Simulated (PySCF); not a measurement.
# C5H12GeO2 (SMILES C[O][GeH]([O]C)[CH]1CC1): what the fields show

Input file:

```
{"job": {"kind": "uv", "xc": "B3LYP", "basis": "def2-SVPD", "ip": true}, "charge": 0, "multiplicity": 1}
C     -1.888093     2.330533    -0.235526
O     -1.171073     1.256121     0.295686
Ge    -0.069899     0.244348    -0.670066
O     -0.516445    -1.434536    -0.304161
C     -1.852488    -1.849814    -0.363879
C      1.747014     0.345140    -0.072360
C      2.138005    -0.397595     1.180700
C      2.612486    -0.890711    -0.144774
H     -1.347757     3.287826    -0.110652
H     -2.851776     2.421488     0.293158
H     -2.111241     2.213814    -1.314388
H     -0.358185     0.582020    -2.152531
H     -2.244553    -1.855483    -1.399815
H     -1.917687    -2.879397     0.022469
H     -2.514489    -1.210281     0.247083
H      2.247001     1.302735    -0.249858
H      1.365343    -0.980745     1.688899
H      2.856052     0.087230     1.847519
H      3.664123    -0.751081    -0.409350
H      2.161875    -1.809591    -0.530065
```

Run with:

```sh
OMP_NUM_THREADS=1 python probes_run.py task.json out
```

Geometry: PBE0-D3(BJ)/def2-SVP.

Method: PySCF, B3LYP/def2-SVPD, SCF density, gas phase.

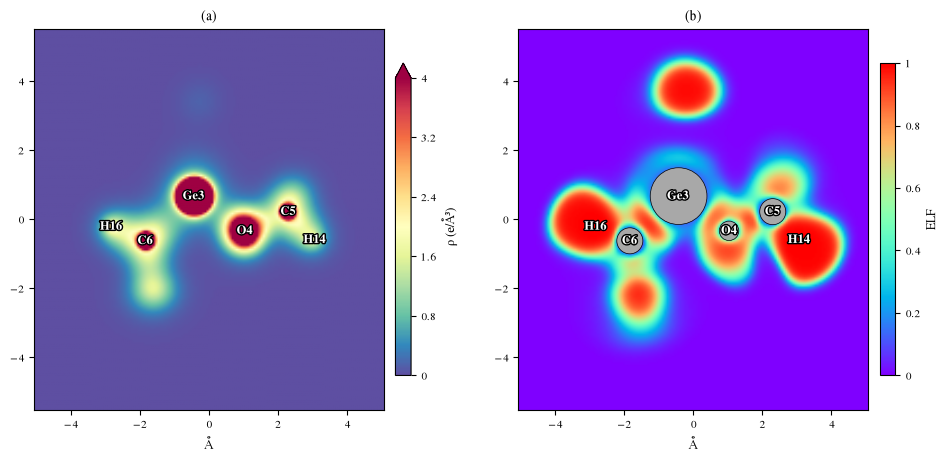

Figure 1. (a) total electron density; (b) ELF on the plane of atoms Ge3, C6 and H16. Grey discs cover the atomic cores in the ELF map.

What do the fields say about this system?

Atoms in the plane: Ge, O, C and H.
C–O (1.40 Å): ρ is about 2.1 e/Å³ halfway, with its minimum of 1.7 e/Å³ about 0.5 Å from C; the ELF peaks at about 0.90 between the atoms (a polar covalent bond).
Ge–O (1.78 Å): ρ is about 0.96 e/Å³ halfway; the ELF peaks at about 0.85 in the valence shell of O, 0.6 Å from its nucleus, and is about 0.30 at the midpoint.
C–Ge (1.92 Å): the density is about 0.96 e/Å³ at the midpoint; the ELF peaks at about 0.95 in the valence shell of C, 0.7 Å from its nucleus, and is about 0.70 at the midpoint.
C–H (1.10 Å): the density is about 2 e/Å³ at the midpoint; the ELF climbs to about 1 towards the hydrogen, as it does in any bond to H: an ordinary covalent bond to hydrogen.
The ELF also peaks beside O4, away from the bonds: lone-pair regions.

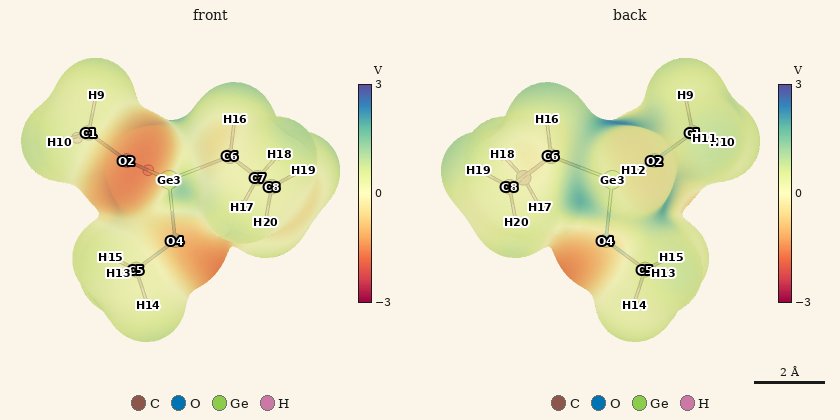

Figure 2. The electrostatic potential painted on the density surface at 0.004 e/bohr³, seen from the front and from behind; red is negative and blue positive.

Which sites attract a positive test charge, and which a negative one?

A positive charge is drawn to the negative regions and a negative charge to the positive ones. The most negative region (about −1.7 V) lies over O2, the most positive (about +2.2 V) over Ge3. O2 is a likely acceptor of a hydrogen bond.

Run time: the TDDFT B3LYP/def2-SVPD run behind this (20 atoms in its input) needed 20 min of wall time on one thread of Intel Xeon at 2.5 GHz, with a peak memory of 1.2 GiB. The host was shared, so the time is rough.
